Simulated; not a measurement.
## Electronic structure of CH3Cu (SMILES [CH3][Cu]) in real space

```xyz
5

C    -0.4613   -2.7721    0.5239
Cu   -0.6729   -1.9917    2.2450
H     0.3932   -2.2955    0.0193
H    -0.2762   -3.8508    0.6422
H    -1.3821   -2.6085   -0.0570
```

Geometry: B3LYP-D3(BJ)/def2-SVP.

All numbers below come from isolated molecule in a Gaussian basis; Kohn-Sham density functional theory, functional PBE0.

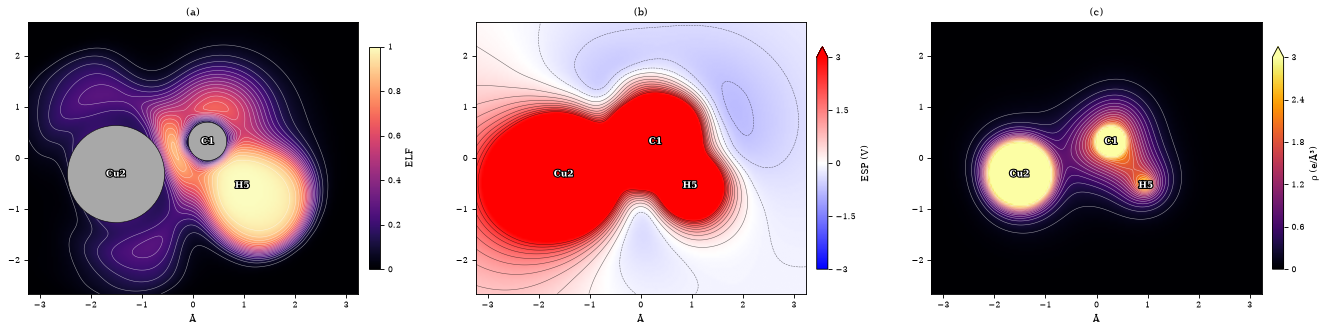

Figure 1. (a) electron localisation function; (b) molecular electrostatic potential; (c) total electron density on the plane of atoms Cu2, C1 and H5. Grey discs cover the atomic cores in the ELF map.

### Interpret the plot.

Atoms in the plane: C, Cu and H.
C–Cu (1.90 Å): the density is about 0.81 e/Å³ at the midpoint; the ELF peaks at about 0.85 in the valence shell of C, 0.7 Å from its nucleus, and is about 0.40 at the midpoint.
C–H (1.10 Å): ρ is about 1.9 e/Å³ halfway; the ELF climbs to about 1 towards the hydrogen, as it does in any bond to H: an ordinary covalent bond to hydrogen.
In this plane, outside the dense part of the molecule, the potential is most negative (−0.8 V) near C1.

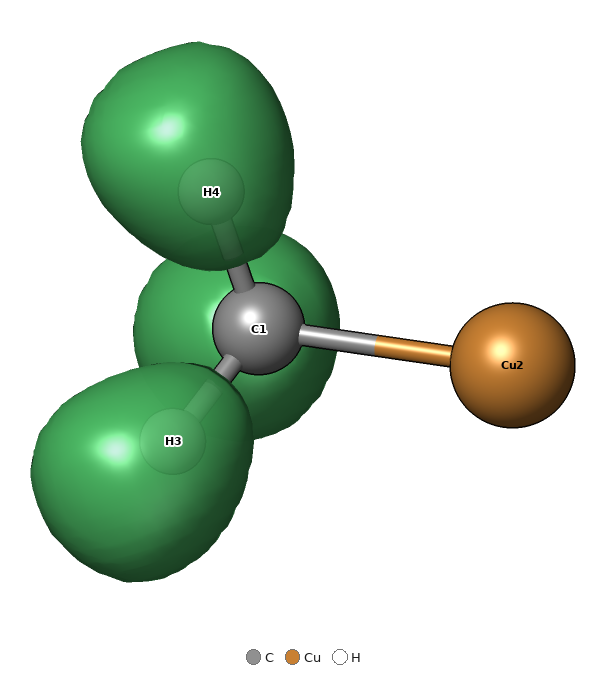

Figure 2. Isosurface of the ELF at 0.9 (green), seen at a tilt. Only the valence region is drawn (cores and ρ < 0.01 e/Å³ removed).

### Where are the electrons localised?

The ELF exceeds this value in three regions around hydrogen nuclei.

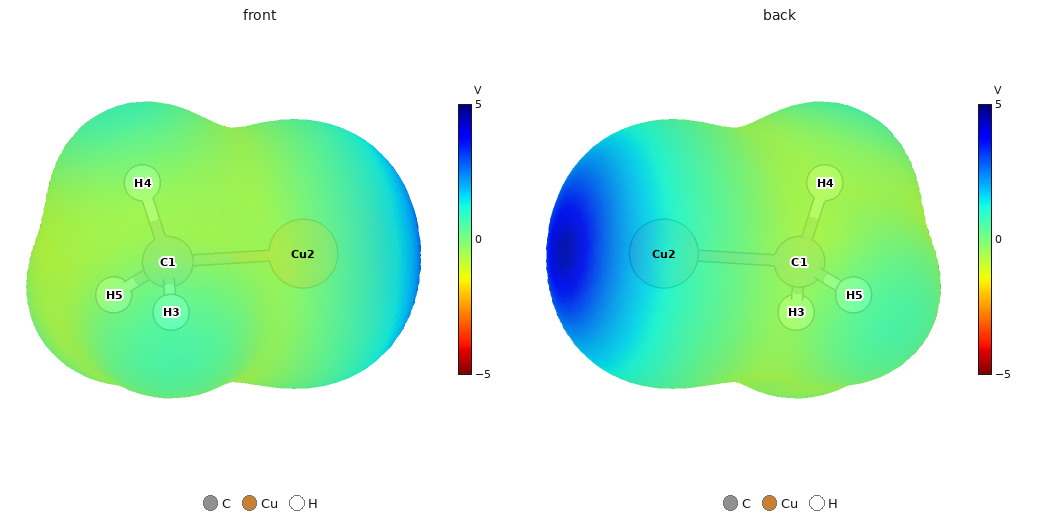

Figure 3. The molecular electrostatic potential painted on the density surface at 0.004 e/bohr³, seen from the front and from behind; the colour scale runs from red (negative) to blue (positive).

### Which sites attract a positive test charge, and which a negative one?

A positive charge is drawn to the negative regions and a negative charge to the positive ones. The most negative region (about −0.8 V) lies over C1, the most positive (about +4.4 V) over Cu2.

The run behind this (5 atoms in its input) took 7.2 s of wall time on one thread of Intel Xeon at 2.5 GHz (Skylake/Cascade Lake). Launch command: `dft run input.yaml --threads 1 --pin off --max-ram 2610MiB --events-out events.jsonl --progress --plain --runs-dir runs`. The host was shared, and the program was a development build.
